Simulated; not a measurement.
# Run report: C3H9AlO, geometry relaxation (part 2 of 2)

Continued. System: C3H9AlO, SMILES CO[CH](C)[AlH2]. Method: RKS PBE0-D4/def2-TZVP. The geometry: PBE-D4/def2-SVP start.

Geometry of the input (Å):
```
C  -1.5857  -0.5508  1.1362
O  -0.5816  -1.0015  0.2737
C  0.4840  -0.0522  0.1411
C  1.5955  -0.7106  -0.6808
Al -0.1444  1.5954  -0.8361
H  -1.2228  -0.4166  2.1862
H  -2.4123  -1.2883  1.1336
H  -2.0082  0.4416  0.8067
H  0.8957  0.1899  1.1555
H  2.4872  -0.0529  -0.7397
H  1.9108  -1.6693  -0.2152
H  1.2679  -0.9499  -1.7155
H  0.7053  2.9610  -0.7910
H  -1.4044  1.4751  -1.8257
```

## Trajectory as extended XYZ, continued
```
14
Properties=species:S:1:pos:R:3:forces:R:3 step=4 energy=-11893.64738
C    -1.5772   -0.5457    1.1232   -0.0099   0.0087   0.0019
O    -0.5721   -1.0005    0.2753    0.0172  -0.0021  -0.0093
C     0.4776   -0.0483    0.1302   -0.0212  -0.0143  -0.0133
C     1.5831   -0.7134   -0.6742    0.0006  -0.0001   0.0029
Al   -0.1342    1.5885   -0.8351   -0.0038   0.0072   0.0056
H    -1.2068   -0.3754    2.1446    0.0035   0.0010   0.0079
H    -2.3671   -1.2968    1.1505   -0.0024  -0.0091   0.0036
H    -2.0195    0.4020    0.7625   -0.0040   0.0014  -0.0043
H     0.8792    0.1925    1.1288    0.0047   0.0081   0.0108
H     2.4532   -0.0560   -0.7548    0.0085   0.0059  -0.0024
H     1.9055   -1.6418   -0.1932    0.0058  -0.0058   0.0051
H     1.2523   -0.9707   -1.6849   -0.0037  -0.0032  -0.0054
H     0.7167    2.9322   -0.7568    0.0067  -0.0027  -0.0018
H    -1.4038    1.5041   -1.7874   -0.0019   0.0052  -0.0013
14
Properties=species:S:1:pos:R:3:forces:R:3 step=5 energy=-11893.64784
C    -1.5791   -0.5503    1.1215   -0.0165   0.0007  -0.0026
O    -0.5699   -1.0042    0.2771   -0.0127   0.0027   0.0100
C     0.4742   -0.0479    0.1277   -0.0046  -0.0211  -0.0030
C     1.5812   -0.7140   -0.6737    0.0179   0.0012  -0.0054
Al   -0.1321    1.5932   -0.8342    0.0004   0.0112  -0.0028
H    -1.2065   -0.3569    2.1386   -0.0057  -0.0004  -0.0089
H    -2.3557   -1.3151    1.1658    0.0064   0.0088   0.0032
H    -2.0391    0.3831    0.7448    0.0086  -0.0143   0.0094
H     0.8771    0.1968    1.1257   -0.0036   0.0090   0.0010
H     2.4464   -0.0512   -0.7650    0.0077  -0.0009  -0.0040
H     1.9124   -1.6352   -0.1837   -0.0031   0.0102  -0.0050
H     1.2472   -0.9839   -1.6802    0.0013  -0.0006   0.0038
H     0.7391    2.9246   -0.7543   -0.0026  -0.0085  -0.0035
H    -1.4081    1.5319   -1.7812    0.0065   0.0021   0.0077
14
Properties=species:S:1:pos:R:3:forces:R:3 step=6 energy=-11893.64692 accepted=F
C    -1.5805   -0.5507    1.1230    0.0215   0.0101  -0.0265
O    -0.5736   -1.0066    0.2761    0.0290  -0.0142  -0.0244
C     0.4729   -0.0523    0.1252   -0.0402   0.0678   0.0055
C     1.5852   -0.7130   -0.6750   -0.0562  -0.0665   0.0323
Al   -0.1295    1.5927   -0.8318   -0.0238   0.0140  -0.0415
H    -1.2015   -0.3506    2.1362   -0.0145  -0.0011   0.0027
H    -2.3547   -1.3171    1.1751    0.0034   0.0012   0.0047
H    -2.0445    0.3792    0.7431    0.0065  -0.0080   0.0101
H     0.8621    0.2031    1.1252    0.0613  -0.0282   0.0128
H     2.4528   -0.0539   -0.7690   -0.0176   0.0233   0.0167
H     1.9145   -1.6361   -0.1865    0.0043   0.0151  -0.0114
H     1.2473   -0.9821   -1.6806    0.0176  -0.0052   0.0017
H     0.7405    2.9253   -0.7493   -0.0033  -0.0163   0.0035
H    -1.4038    1.5330   -1.7828    0.0121   0.0079   0.0139
14
Properties=species:S:1:pos:R:3:forces:R:3 step=7 energy=-11893.64797
C    -1.5802   -0.5513    1.1214   -0.0031   0.0014  -0.0031
O    -0.5707   -1.0055    0.2774    0.0003  -0.0006   0.0009
C     0.4732   -0.0490    0.1268   -0.0068  -0.0009  -0.0008
C     1.5822   -0.7134   -0.6736    0.0038  -0.0036  -0.0007
Al   -0.1312    1.5931   -0.8349   -0.0034   0.0059   0.0022
H    -1.2076   -0.3560    2.1378   -0.0017  -0.0006   0.0000
H    -2.3559   -1.3166    1.1674    0.0012   0.0010   0.0009
H    -2.0409    0.3808    0.7439    0.0023  -0.0036   0.0026
H     0.8747    0.1985    1.1247   -0.0002   0.0024   0.0010
H     2.4466   -0.0495   -0.7665    0.0005   0.0014  -0.0001
H     1.9151   -1.6331   -0.1824    0.0016   0.0011  -0.0011
H     1.2484   -0.9858   -1.6795    0.0013  -0.0008  -0.0003
H     0.7442    2.9213   -0.7571    0.0020  -0.0044  -0.0036
H    -1.4110    1.5374   -1.7764    0.0020   0.0013   0.0023
14
Properties=species:S:1:pos:R:3:forces:R:3 step=8 energy=-11893.64812
C    -1.5822   -0.5548    1.1208    0.0043  -0.0004  -0.0012
O    -0.5711   -1.0076    0.2775    0.0034   0.0006  -0.0027
C     0.4707   -0.0493    0.1259   -0.0041   0.0109   0.0049
C     1.5828   -0.7116   -0.6725   -0.0020  -0.0026   0.0014
Al   -0.1304    1.5948   -0.8350    0.0013  -0.0031  -0.0044
H    -1.2099   -0.3554    2.1364    0.0006  -0.0011   0.0026
H    -2.3547   -1.3231    1.1697   -0.0012  -0.0019  -0.0013
H    -2.0464    0.3741    0.7410   -0.0003   0.0019  -0.0010
H     0.8709    0.2013    1.1238    0.0006  -0.0037  -0.0014
H     2.4443   -0.0443   -0.7685   -0.0047   0.0007   0.0017
H     1.9201   -1.6279   -0.1782    0.0014  -0.0017   0.0003
H     1.2496   -0.9893   -1.6771    0.0012   0.0003  -0.0004
H     0.7623    2.9119   -0.7700    0.0007  -0.0014  -0.0011
H    -1.4190    1.5521   -1.7648   -0.0013   0.0015   0.0026
14
Properties=species:S:1:pos:R:3:forces:R:3 step=9 energy=-11893.64824
C    -1.5843   -0.5591    1.1195    0.0029   0.0006   0.0037
O    -0.5716   -1.0091    0.2765    0.0040   0.0023  -0.0052
C     0.4680   -0.0487    0.1251    0.0043   0.0131   0.0029
C     1.5837   -0.7094   -0.6701   -0.0008   0.0010   0.0030
Al   -0.1287    1.5961   -0.8377   -0.0009  -0.0032   0.0011
H    -1.2130   -0.3595    2.1355    0.0028  -0.0016   0.0019
H    -2.3546   -1.3295    1.1681   -0.0011  -0.0026  -0.0029
H    -2.0504    0.3687    0.7402   -0.0012   0.0028  -0.0022
H     0.8666    0.2041    1.1233   -0.0026  -0.0052  -0.0036
H     2.4422   -0.0382   -0.7679   -0.0069  -0.0022   0.0014
H     1.9253   -1.6222   -0.1723   -0.0003  -0.0027   0.0007
H     1.2527   -0.9922   -1.6740    0.0003   0.0012   0.0005
H     0.7846    2.9001   -0.7918   -0.0017  -0.0042  -0.0025
H    -1.4335    1.5697   -1.7453    0.0013   0.0006   0.0012
14
Properties=species:S:1:pos:R:3:forces:R:3 step=10 energy=-11893.64828
C    -1.5863   -0.5647    1.1191    0.0053  -0.0026   0.0091
O    -0.5737   -1.0084    0.2726    0.0026   0.0002  -0.0072
C     0.4649   -0.0464    0.1258    0.0058   0.0102   0.0099
C     1.5850   -0.7045   -0.6661   -0.0030   0.0110   0.0008
Al   -0.1292    1.5981   -0.8388    0.0172  -0.0031  -0.0240
H    -1.2157   -0.3764    2.1375    0.0053  -0.0006   0.0024
H    -2.3580   -1.3341    1.1593   -0.0029  -0.0052  -0.0034
H    -2.0497    0.3676    0.7490   -0.0049   0.0087  -0.0060
H     0.8606    0.2058    1.1254   -0.0035  -0.0054  -0.0012
H     2.4415   -0.0306   -0.7611   -0.0062  -0.0028   0.0001
H     1.9277   -1.6163   -0.1676   -0.0021  -0.0053   0.0048
H     1.2583   -0.9883   -1.6711   -0.0017   0.0014  -0.0015
H     0.8122    2.8836   -0.8317   -0.0121  -0.0077   0.0061
H    -1.4504    1.5854   -1.7233    0.0002   0.0014   0.0102
14
Properties=species:S:1:pos:R:3:forces:R:3 step=11 energy=-11893.64838
C    -1.5860   -0.5651    1.1184   -0.0034   0.0024   0.0073
O    -0.5742   -1.0071    0.2700    0.0006  -0.0016  -0.0059
C     0.4650   -0.0454    0.1253    0.0071   0.0047  -0.0033
C     1.5858   -0.7044   -0.6646   -0.0006   0.0036   0.0046
Al   -0.1275    1.5970   -0.8432    0.0037   0.0128  -0.0005
H    -1.2145   -0.3808    2.1374    0.0025  -0.0008  -0.0016
H    -2.3585   -1.3339    1.1559    0.0000  -0.0018  -0.0014
H    -2.0485    0.3691    0.7514   -0.0010   0.0006  -0.0007
H     0.8586    0.2065    1.1257   -0.0014  -0.0012  -0.0010
H     2.4429   -0.0312   -0.7579   -0.0016  -0.0012  -0.0006
H     1.9265   -1.6168   -0.1655   -0.0022  -0.0015   0.0010
H     1.2606   -0.9875   -1.6703   -0.0005   0.0000  -0.0004
H     0.8144    2.8827   -0.8386   -0.0117  -0.0150  -0.0019
H    -1.4573    1.5877   -1.7151    0.0084  -0.0009   0.0044
14
Properties=species:S:1:pos:R:3:forces:R:3 step=12 energy=-11893.64841
C    -1.5860   -0.5648    1.1183    0.0109  -0.0039  -0.0086
O    -0.5762   -1.0047    0.2655    0.0018   0.0081   0.0126
C     0.4654   -0.0439    0.1246   -0.0104  -0.0022   0.0000
C     1.5862   -0.7040   -0.6637   -0.0007  -0.0033  -0.0016
Al   -0.1271    1.5979   -0.8436    0.0009  -0.0079   0.0035
H    -1.2117   -0.3848    2.1369    0.0017  -0.0004  -0.0007
H    -2.3593   -1.3330    1.1546    0.0024   0.0000  -0.0026
H    -2.0479    0.3712    0.7554   -0.0037   0.0034   0.0017
H     0.8574    0.2063    1.1258   -0.0032  -0.0050   0.0025
H     2.4443   -0.0322   -0.7556    0.0020   0.0000   0.0008
H     1.9241   -1.6175   -0.1646    0.0000   0.0003  -0.0017
H     1.2619   -0.9858   -1.6702    0.0009  -0.0006   0.0014
H     0.8130    2.8823   -0.8419    0.0033   0.0084  -0.0020
H    -1.4571    1.5839   -1.7127   -0.0059   0.0030  -0.0051
14
Properties=species:S:1:pos:R:3:forces:R:3 step=13 energy=-11893.64843
C    -1.5857   -0.5655    1.1184    0.0025  -0.0017  -0.0025
O    -0.5761   -1.0045    0.2653   -0.0004   0.0035   0.0043
C     0.4651   -0.0437    0.1249   -0.0026  -0.0031  -0.0006
C     1.5863   -0.7038   -0.6630    0.0008  -0.0007  -0.0006
Al   -0.1270    1.5978   -0.8444   -0.0007   0.0032  -0.0005
H    -1.2115   -0.3878    2.1375    0.0006   0.0000  -0.0012
H    -2.3595   -1.3333    1.1528    0.0013   0.0004  -0.0007
H    -2.0471    0.3717    0.7574   -0.0012   0.0005   0.0014
H     0.8564    0.2059    1.1265   -0.0012  -0.0008   0.0010
H     2.4449   -0.0323   -0.7536    0.0013  -0.0001   0.0000
H     1.9234   -1.6178   -0.1642   -0.0007   0.0004  -0.0005
H     1.2629   -0.9849   -1.6699    0.0005  -0.0003   0.0005
H     0.8141    2.8823   -0.8475    0.0010  -0.0004   0.0002
H    -1.4590    1.5867   -1.7114   -0.0011  -0.0011  -0.0006
14
Properties=species:S:1:pos:R:3:forces:R:3 step=14 energy=-11893.64844
C    -1.5857   -0.5661    1.1184    0.0001  -0.0009  -0.0004
O    -0.5766   -1.0039    0.2643   -0.0011   0.0008   0.0009
C     0.4646   -0.0431    0.1247    0.0001  -0.0021  -0.0002
C     1.5865   -0.7032   -0.6624    0.0008   0.0003  -0.0003
Al   -0.1270    1.5983   -0.8452    0.0002   0.0025  -0.0006
H    -1.2111   -0.3905    2.1377    0.0001   0.0002  -0.0009
H    -2.3597   -1.3338    1.1515    0.0005   0.0004   0.0000
H    -2.0470    0.3719    0.7594   -0.0004  -0.0003   0.0009
H     0.8551    0.2062    1.1267   -0.0002   0.0006   0.0005
H     2.4453   -0.0319   -0.7520    0.0005  -0.0001  -0.0001
H     1.9229   -1.6174   -0.1635   -0.0006   0.0000   0.0001
H     1.2640   -0.9841   -1.6697    0.0002  -0.0001   0.0000
H     0.8174    2.8805   -0.8525   -0.0015  -0.0016  -0.0003
H    -1.4616    1.5881   -1.7086    0.0012   0.0002   0.0005
```

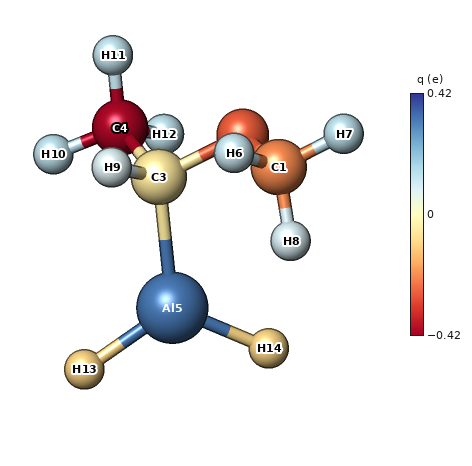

Figure 1. Mulliken charges, as the colour of each atom (ball-and-stick view, seen at a tilt; atoms are numbered from 1 in the order of the input). By element: C −0.40 to −0.06, O −0.27, Al +0.33 and H −0.10 to +0.14 e.

## Summary

- outcome: converged
- total energy: −11893.6485 eV
- mean-field energy: −11893.4232 eV
- dispersion energy: −0.2253 eV
- SCF solution under orbital rotations: stable
- largest force (length of the vector) at the end: 0.003 eV/Å
- dipole moment: 1.00 D
- hardware: 4 threads of INTEL XEON PLATINUM @ 2.30GHz, 23 GiB of memory available, shared host
- wall time: 29 s (CPU time 1.7 min)
- peak memory: 0.63 GiB

Hardware: 4 threads of Intel Xeon Platinum 8581C. The machine was shared, and the program was a development build.
